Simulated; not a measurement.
**Run report: TaH2SCl4F, molecular dynamics (part 1 of 3)**

System: TaH2SCl4F.
Method: RHF/def2-SVP.

It belongs to a series of runs on one base structure; here: dynamics from the highest image of the converged band. Figures and captions count atoms from 1; the log counts them from 0 in places.

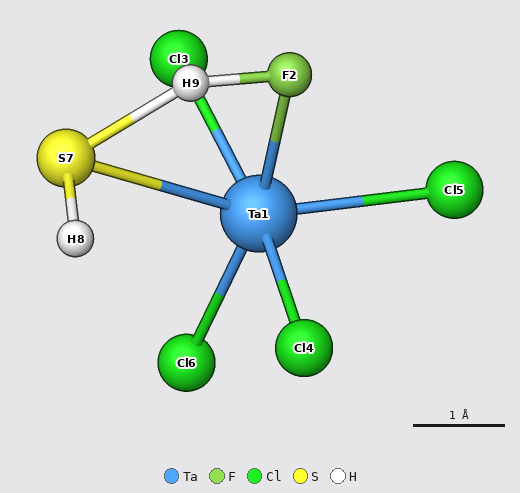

**Figure 1.** The starting structure (ball-and-stick view, seen at a tilt; atoms are numbered from 1 in the order of the input). Sticks mark near contacts.

## Key numbers

```tsv
quantity	value
outcome	finished
mean temperature over the second half	576 K
trajectory	200 steps, 100 fs
ensemble	nve
temperature in the input	300.0 K
time step	0.5 fs
potential energy (last step)	−65089.3593 eV
mean-field energy (last step)	−65089.3593 eV
largest force (length of the vector) (last step)	1.440 eV/Å
hardware	4 threads of Arm Neoverse V2, 24 GiB of memory available, shared host
wall time	8.4 min (CPU time 31 min)
peak memory	0.49 GiB
```

So short a trajectory is not equilibrated.

## Input
```yaml
crystal:
  periodic: [false, false, false]
  atoms:
    - { symbol: Ta, position_ang: [-0.281748, -0.285369, 0.245788] }
    - { symbol: F, position_ang: [1.811102, 0.097626, 0.412499] }
    - { symbol: Cl, position_ang: [-0.344975, 0.234831, 2.523825] }
    - { symbol: Cl, position_ang: [0.230854, -1.185176, -1.85899] }
    - { symbol: Cl, position_ang: [-0.548534, 1.871014, -0.494063] }
    - { symbol: Cl, position_ang: [-2.410737, -1.119244, 0.231286] }
    - { symbol: S, position_ang: [1.121742, -2.331759, 1.202642] }
    - { symbol: H, position_ang: [1.37408, -3.010741, 0.080923] }
    - { symbol: H, position_ang: [1.949415, -0.966382, 0.82739] }
basis:
  gaussian: { orbitals: def2-SVP }
hamiltonian:
  xc: hf
md:
  timestep: 0.5
  n_steps: 200
  ensemble: nve
  temperature: 300.0
  initial_velocities: maxwell_boltzmann
  seed: 2956
```

Run as:
```bash
dft run input.yaml --threads 4 --pin off --max-ram 5120MiB --backend cpu --events-out ev --progress --plain --runs-dir out
```

## Output
```
Engine: dft, aarch64-unknown-linux-gnu
Functional definition: HF
  exchange = exact_x
  correlation = 0
1465 factors; integrals over basis functions are off by at most 3.3e-4 eV
mean field evaluation 1: about -65082.3701 eV, gradient 4.9e1 eV
mean field evaluation 2: about -65082.6026 eV, gradient 5.0e1 eV
mean field evaluation 4: about -65089.0236 eV, gradient 4.9e0 eV
mean field evaluation 8: about -65089.1149 eV, gradient 5.9e-1 eV
mean field evaluation 16: about -65070.7505 eV, gradient 4.4e1 eV
mean field -65089.11731272 eV, -2391.9809422540 hartree, gradient 1.0e-5 eV, S^2 0.000000; 0 other end points of the search recorded, 0 dependent functions left out
the calculation of the forces begins
reference -65089.11731272 eV, -2391.9809422540 hartree; 54, 54 occupied and 92, 92 virtual orbitals, 1465 factors
md step     0: t =     0.00 fs  T =   300.0 K  F+E_penalty+E_count = -65089.11731272 eV  E_kin = 0.271446 eV  conserved = -65088.84586672 eV  (45 SCF iters)
these checks for a lower state are left out or cut short: starts, cluster_reference, orbital_swaps, neighbouring_geometries, increment
1465 factors; integrals over basis functions are off by at most 3.3e-4 eV
mean field -65089.11397702 eV, -2391.9808196695 hartree, gradient 1.7e-5 eV, S^2 0.000000; 0 other end points of the search recorded, 0 dependent functions left out
the calculation of the forces begins
reference -65089.11397702 eV, -2391.9808196695 hartree; 54, 54 occupied and 92, 92 virtual orbitals, 1465 factors
md step     1: t =     0.50 fs  T =   296.3 K  F+E_penalty+E_count = -65089.11397702 eV  E_kin = 0.268139 eV  conserved = -65088.84583812 eV  (41 SCF iters)
[... from here on the SCF iterations and repeated set-up lines of each step are left out, up to the last step ...]
md step     2: t =     1.00 fs  T =   286.5 K  F+E_penalty+E_count = -65089.10489270 eV  E_kin = 0.259198 eV  conserved = -65088.84569423 eV  (41 SCF iters)
md step     3: t =     1.50 fs  T =   272.9 K  F+E_penalty+E_count = -65089.09241922 eV  E_kin = 0.246951 eV  conserved = -65088.84546846 eV  (42 SCF iters)
md step     4: t =     2.00 fs  T =   259.6 K  F+E_penalty+E_count = -65089.08013709 eV  E_kin = 0.234900 eV  conserved = -65088.84523730 eV  (42 SCF iters)
md step     5: t =     2.50 fs  T =   250.4 K  F+E_penalty+E_count = -65089.07165778 eV  E_kin = 0.226565 eV  conserved = -65088.84509246 eV  (42 SCF iters)
md step     6: t =     3.00 fs  T =   247.7 K  F+E_penalty+E_count = -65089.06922852 eV  E_kin = 0.224134 eV  conserved = -65088.84509485 eV  (42 SCF iters)
md step     7: t =     3.50 fs  T =   251.5 K  F+E_penalty+E_count = -65089.07281564 eV  E_kin = 0.227576 eV  conserved = -65088.84523977 eV  (42 SCF iters)
md step     8: t =     4.00 fs  T =   259.4 K  F+E_penalty+E_count = -65089.08017420 eV  E_kin = 0.234714 eV  conserved = -65088.84545990 eV  (42 SCF iters)
md step     9: t =     4.50 fs  T =   267.7 K  F+E_penalty+E_count = -65089.08786121 eV  E_kin = 0.242198 eV  conserved = -65088.84566362 eV  (42 SCF iters)
md step    10: t =     5.00 fs  T =   272.8 K  F+E_penalty+E_count = -65089.09263224 eV  E_kin = 0.246852 eV  conserved = -65088.84578000 eV  (42 SCF iters)
md step    11: t =     5.50 fs  T =   272.7 K  F+E_penalty+E_count = -65089.09255159 eV  E_kin = 0.246769 eV  conserved = -65088.84578277 eV  (42 SCF iters)
md step    12: t =     6.00 fs  T =   267.2 K  F+E_penalty+E_count = -65089.08743854 eV  E_kin = 0.241751 eV  conserved = -65088.84568749 eV  (42 SCF iters)
md step    13: t =     6.50 fs  T =   257.7 K  F+E_penalty+E_count = -65089.07866806 eV  E_kin = 0.233134 eV  conserved = -65088.84553401 eV  (42 SCF iters)
md step    14: t =     7.00 fs  T =   246.7 K  F+E_penalty+E_count = -65089.06857912 eV  E_kin = 0.223212 eV  conserved = -65088.84536705 eV  (42 SCF iters)
md step    15: t =     7.50 fs  T =   237.1 K  F+E_penalty+E_count = -65089.05977568 eV  E_kin = 0.214551 eV  conserved = -65088.84522517 eV  (42 SCF iters)
md step    16: t =     8.00 fs  T =   231.4 K  F+E_penalty+E_count = -65089.05450766 eV  E_kin = 0.209371 eV  conserved = -65088.84513670 eV  (42 SCF iters)
md step    17: t =     8.50 fs  T =   231.1 K  F+E_penalty+E_count = -65089.05421336 eV  E_kin = 0.209095 eV  conserved = -65088.84511836 eV  (42 SCF iters)
md step    18: t =     9.00 fs  T =   236.6 K  F+E_penalty+E_count = -65089.05924158 eV  E_kin = 0.214065 eV  conserved = -65088.84517699 eV  (42 SCF iters)
md step    19: t =     9.50 fs  T =   246.9 K  F+E_penalty+E_count = -65089.06874442 eV  E_kin = 0.223436 eV  conserved = -65088.84530890 eV  (42 SCF iters)
md step    20: t =    10.00 fs  T =   260.0 K  F+E_penalty+E_count = -65089.08074924 eV  E_kin = 0.235252 eV  conserved = -65088.84549767 eV  (42 SCF iters)
md step    21: t =    10.50 fs  T =   272.7 K  F+E_penalty+E_count = -65089.09244140 eV  E_kin = 0.246731 eV  conserved = -65088.84571061 eV  (45 SCF iters)
md step    22: t =    11.00 fs  T =   281.6 K  F+E_penalty+E_count = -65089.10070073 eV  E_kin = 0.254803 eV  conserved = -65088.84589734 eV  (42 SCF iters)
md step    23: t =    11.50 fs  T =   283.9 K  F+E_penalty+E_count = -65089.10289839 eV  E_kin = 0.256903 eV  conserved = -65088.84599562 eV  (41 SCF iters)
md step    24: t =    12.00 fs  T =   278.4 K  F+E_penalty+E_count = -65089.09784547 eV  E_kin = 0.251896 eV  conserved = -65088.84594962 eV  (42 SCF iters)
md step    25: t =    12.50 fs  T =   266.2 K  F+E_penalty+E_count = -65089.08659756 eV  E_kin = 0.240856 eV  conserved = -65088.84574181 eV  (42 SCF iters)
md step    26: t =    13.00 fs  T =   251.1 K  F+E_penalty+E_count = -65089.07264641 eV  E_kin = 0.227224 eV  conserved = -65088.84542228 eV  (42 SCF iters)
md step    27: t =    13.50 fs  T =   238.7 K  F+E_penalty+E_count = -65089.06108507 eV  E_kin = 0.215974 eV  conserved = -65088.84511058 eV  (42 SCF iters)
md step    28: t =    14.00 fs  T =   234.1 K  F+E_penalty+E_count = -65089.05676931 eV  E_kin = 0.211821 eV  conserved = -65088.84494788 eV  (42 SCF iters)
md step    29: t =    14.50 fs  T =   240.0 K  F+E_penalty+E_count = -65089.06220027 eV  E_kin = 0.217181 eV  conserved = -65088.84501962 eV  (41 SCF iters)
md step    30: t =    15.00 fs  T =   255.3 K  F+E_penalty+E_count = -65089.07626601 eV  E_kin = 0.230966 eV  conserved = -65088.84530051 eV  (41 SCF iters)
md step    31: t =    15.50 fs  T =   275.1 K  F+E_penalty+E_count = -65089.09462518 eV  E_kin = 0.248955 eV  conserved = -65088.84567009 eV  (41 SCF iters)
md step    32: t =    16.00 fs  T =   293.5 K  F+E_penalty+E_count = -65089.11152616 eV  E_kin = 0.265546 eV  conserved = -65088.84598057 eV  (41 SCF iters)
md step    33: t =    16.50 fs  T =   305.0 K  F+E_penalty+E_count = -65089.12205581 eV  E_kin = 0.275926 eV  conserved = -65088.84612945 eV  (41 SCF iters)
md step    34: t =    17.00 fs  T =   306.9 K  F+E_penalty+E_count = -65089.12374878 eV  E_kin = 0.277659 eV  conserved = -65088.84608939 eV  (41 SCF iters)
md step    35: t =    17.50 fs  T =   299.7 K  F+E_penalty+E_count = -65089.11706854 eV  E_kin = 0.271172 eV  conserved = -65088.84589665 eV  (42 SCF iters)
md step    36: t =    18.00 fs  T =   286.6 K  F+E_penalty+E_count = -65089.10489852 eV  E_kin = 0.259278 eV  conserved = -65088.84562095 eV  (41 SCF iters)
md step    37: t =    18.50 fs  T =   272.0 K  F+E_penalty+E_count = -65089.09148658 eV  E_kin = 0.246150 eV  conserved = -65088.84533642 eV  (42 SCF iters)
md step    38: t =    19.00 fs  T =   261.0 K  F+E_penalty+E_count = -65089.08127102 eV  E_kin = 0.236163 eV  conserved = -65088.84510806 eV  (42 SCF iters)
md step    39: t =    19.50 fs  T =   257.3 K  F+E_penalty+E_count = -65089.07783516 eV  E_kin = 0.232849 eV  conserved = -65088.84498579 eV  (42 SCF iters)
md step    40: t =    20.00 fs  T =   263.1 K  F+E_penalty+E_count = -65089.08309918 eV  E_kin = 0.238096 eV  conserved = -65088.84500315 eV  (42 SCF iters)
md step    41: t =    20.50 fs  T =   278.1 K  F+E_penalty+E_count = -65089.09679713 eV  E_kin = 0.251625 eV  conserved = -65088.84517176 eV  (42 SCF iters)
md step    42: t =    21.00 fs  T =   299.4 K  F+E_penalty+E_count = -65089.11633374 eV  E_kin = 0.270865 eV  conserved = -65088.84546913 eV  (42 SCF iters)
md step    43: t =    21.50 fs  T =   322.0 K  F+E_penalty+E_count = -65089.13720545 eV  E_kin = 0.291383 eV  conserved = -65088.84582275 eV  (41 SCF iters)
md step    44: t =    22.00 fs  T =   340.5 K  F+E_penalty+E_count = -65089.15419535 eV  E_kin = 0.308088 eV  conserved = -65088.84610738 eV  (42 SCF iters)
md step    45: t =    22.50 fs  T =   350.5 K  F+E_penalty+E_count = -65089.16331840 eV  E_kin = 0.317135 eV  conserved = -65088.84618385 eV  (42 SCF iters)
md step    46: t =    23.00 fs  T =   351.3 K  F+E_penalty+E_count = -65089.16386477 eV  E_kin = 0.317874 eV  conserved = -65088.84599094 eV  (42 SCF iters)
md step    47: t =    23.50 fs  T =   346.5 K  F+E_penalty+E_count = -65089.15917347 eV  E_kin = 0.313543 eV  conserved = -65088.84563079 eV  (42 SCF iters)
md step    48: t =    24.00 fs  T =   342.2 K  F+E_penalty+E_count = -65089.15497640 eV  E_kin = 0.309643 eV  conserved = -65088.84533315 eV  (42 SCF iters)
md step    49: t =    24.50 fs  T =   343.4 K  F+E_penalty+E_count = -65089.15596958 eV  E_kin = 0.310699 eV  conserved = -65088.84527055 eV  (42 SCF iters)
md step    50: t =    25.00 fs  T =   351.3 K  F+E_penalty+E_count = -65089.16326455 eV  E_kin = 0.317850 eV  conserved = -65088.84541406 eV  (41 SCF iters)
md step    51: t =    25.50 fs  T =   363.8 K  F+E_penalty+E_count = -65089.17474476 eV  E_kin = 0.329143 eV  conserved = -65088.84560199 eV  (41 SCF iters)
md step    52: t =    26.00 fs  T =   377.6 K  F+E_penalty+E_count = -65089.18741016 eV  E_kin = 0.341697 eV  conserved = -65088.84571363 eV  (41 SCF iters)
md step    53: t =    26.50 fs  T =   390.7 K  F+E_penalty+E_count = -65089.19926339 eV  E_kin = 0.353525 eV  conserved = -65088.84573834 eV  (41 SCF iters)
md step    54: t =    27.00 fs  T =   402.2 K  F+E_penalty+E_count = -65089.20964076 eV  E_kin = 0.363924 eV  conserved = -65088.84571680 eV  (41 SCF iters)
md step    55: t =    27.50 fs  T =   412.2 K  F+E_penalty+E_count = -65089.21868671 eV  E_kin = 0.373009 eV  conserved = -65088.84567800 eV  (41 SCF iters)
md step    56: t =    28.00 fs  T =   421.4 K  F+E_penalty+E_count = -65089.22689322 eV  E_kin = 0.381263 eV  conserved = -65088.84563034 eV  (42 SCF iters)
md step    57: t =    28.50 fs  T =   430.3 K  F+E_penalty+E_count = -65089.23490093 eV  E_kin = 0.389317 eV  conserved = -65088.84558422 eV  (42 SCF iters)
md step    58: t =    29.00 fs  T =   439.6 K  F+E_penalty+E_count = -65089.24328524 eV  E_kin = 0.397718 eV  conserved = -65088.84556731 eV  (42 SCF iters)
md step    59: t =    29.50 fs  T =   449.3 K  F+E_penalty+E_count = -65089.25214405 eV  E_kin = 0.406532 eV  conserved = -65088.84561210 eV  (43 SCF iters)
md step    60: t =    30.00 fs  T =   458.6 K  F+E_penalty+E_count = -65089.26065870 eV  E_kin = 0.414932 eV  conserved = -65088.84572701 eV  (42 SCF iters)
md step    61: t =    30.50 fs  T =   465.5 K  F+E_penalty+E_count = -65089.26705377 eV  E_kin = 0.421189 eV  conserved = -65088.84586527 eV  (42 SCF iters)
md step    62: t =    31.00 fs  T =   468.0 K  F+E_penalty+E_count = -65089.26939320 eV  E_kin = 0.423476 eV  conserved = -65088.84591764 eV  (42 SCF iters)
md step    63: t =    31.50 fs  T =   465.8 K  F+E_penalty+E_count = -65089.26724803 eV  E_kin = 0.421483 eV  conserved = -65088.84576515 eV  (42 SCF iters)
md step    64: t =    32.00 fs  T =   461.9 K  F+E_penalty+E_count = -65089.26336231 eV  E_kin = 0.417962 eV  conserved = -65088.84540022 eV  (42 SCF iters)
md step    65: t =    32.50 fs  T =   462.5 K  F+E_penalty+E_count = -65089.26353231 eV  E_kin = 0.418507 eV  conserved = -65088.84502574 eV  (42 SCF iters)
md step    66: t =    33.00 fs  T =   473.6 K  F+E_penalty+E_count = -65089.27343934 eV  E_kin = 0.428481 eV  conserved = -65088.84495813 eV  (43 SCF iters)
md step    67: t =    33.50 fs  T =   495.9 K  F+E_penalty+E_count = -65089.29400541 eV  E_kin = 0.448665 eV  conserved = -65088.84534080 eV  (42 SCF iters)
md step    68: t =    34.00 fs  T =   523.2 K  F+E_penalty+E_count = -65089.31938096 eV  E_kin = 0.473409 eV  conserved = -65088.84597222 eV  (41 SCF iters)
md step    69: t =    34.50 fs  T =   545.4 K  F+E_penalty+E_count = -65089.33993633 eV  E_kin = 0.493462 eV  conserved = -65088.84647462 eV  (40 SCF iters)
md step    70: t =    35.00 fs  T =   554.0 K  F+E_penalty+E_count = -65089.34788628 eV  E_kin = 0.501293 eV  conserved = -65088.84659298 eV  (40 SCF iters)
md step    71: t =    35.50 fs  T =   547.0 K  F+E_penalty+E_count = -65089.34125617 eV  E_kin = 0.494943 eV  conserved = -65088.84631344 eV  (40 SCF iters)
md step    72: t =    36.00 fs  T =   528.8 K  F+E_penalty+E_count = -65089.32427362 eV  E_kin = 0.478485 eV  conserved = -65088.84578899 eV  (41 SCF iters)
md step    73: t =    36.50 fs  T =   508.2 K  F+E_penalty+E_count = -65089.30507732 eV  E_kin = 0.459846 eV  conserved = -65088.84523176 eV  (41 SCF iters)
md step    74: t =    37.00 fs  T =   494.6 K  F+E_penalty+E_count = -65089.29238317 eV  E_kin = 0.447543 eV  conserved = -65088.84484051 eV  (43 SCF iters)
md step    75: t =    37.50 fs  T =   494.6 K  F+E_penalty+E_count = -65089.29231694 eV  E_kin = 0.447563 eV  conserved = -65088.84475371 eV  (43 SCF iters)
md step    76: t =    38.00 fs  T =   509.7 K  F+E_penalty+E_count = -65089.30622029 eV  E_kin = 0.461208 eV  conserved = -65088.84501220 eV  (43 SCF iters)
md step    77: t =    38.50 fs  T =   535.5 K  F+E_penalty+E_count = -65089.33003457 eV  E_kin = 0.484495 eV  conserved = -65088.84553951 eV  (42 SCF iters)
md step    78: t =    39.00 fs  T =   563.0 K  F+E_penalty+E_count = -65089.35555951 eV  E_kin = 0.509410 eV  conserved = -65088.84614981 eV  (43 SCF iters)
md step    79: t =    39.50 fs  T =   582.3 K  F+E_penalty+E_count = -65089.37343577 eV  E_kin = 0.526850 eV  conserved = -65088.84658620 eV  (42 SCF iters)
md step    80: t =    40.00 fs  T =   586.4 K  F+E_penalty+E_count = -65089.37717814 eV  E_kin = 0.530571 eV  conserved = -65088.84660708 eV  (42 SCF iters)
md step    81: t =    40.50 fs  T =   575.4 K  F+E_penalty+E_count = -65089.36680024 eV  E_kin = 0.520658 eV  conserved = -65088.84614193 eV  (42 SCF iters)
md step    82: t =    41.00 fs  T =   557.2 K  F+E_penalty+E_count = -65089.34963649 eV  E_kin = 0.504198 eV  conserved = -65088.84543870 eV  (42 SCF iters)
md step    83: t =    41.50 fs  T =   543.1 K  F+E_penalty+E_count = -65089.33641913 eV  E_kin = 0.491450 eV  conserved = -65088.84496901 eV  (42 SCF iters)
md step    84: t =    42.00 fs  T =   540.7 K  F+E_penalty+E_count = -65089.33426338 eV  E_kin = 0.489227 eV  conserved = -65088.84503625 eV  (43 SCF iters)
md step    85: t =    42.50 fs  T =   549.0 K  F+E_penalty+E_count = -65089.34223972 eV  E_kin = 0.496754 eV  conserved = -65088.84548585 eV  (41 SCF iters)
md step    86: t =    43.00 fs  T =   561.1 K  F+E_penalty+E_count = -65089.35355862 eV  E_kin = 0.507658 eV  conserved = -65088.84590037 eV  (42 SCF iters)
```
